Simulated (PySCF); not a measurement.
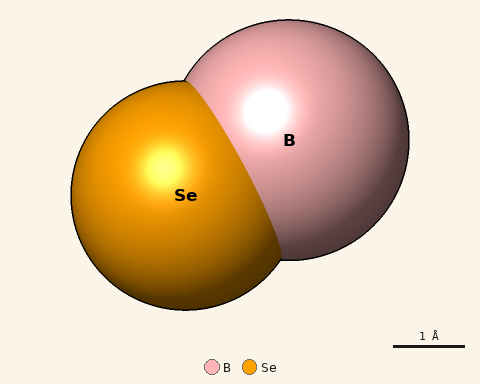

A diatomic species, drawn at its PBE0/STO-3G (UKS) bond length. Charge 0, doublet. Singly occupied orbitals: σ↑. Program: PySCF 2.14.0; non-relativistic.

Give the equilibrium distance, the harmonic wavenumber and the dissociation energy to ground-configuration atoms with PBE0/STO-3G (UKS); revPBE/STO-3G (UKS).

The species is BSe.

| level | r_e (Å) | ω_e (cm⁻¹) | D_e (eV) |
| --- | --- | --- | --- |
| PBE0/STO-3G (UKS) | 1.674 | 1105 | 7.11 |
| revPBE/STO-3G (UKS) | 1.690 | 1057 | 7.36 |
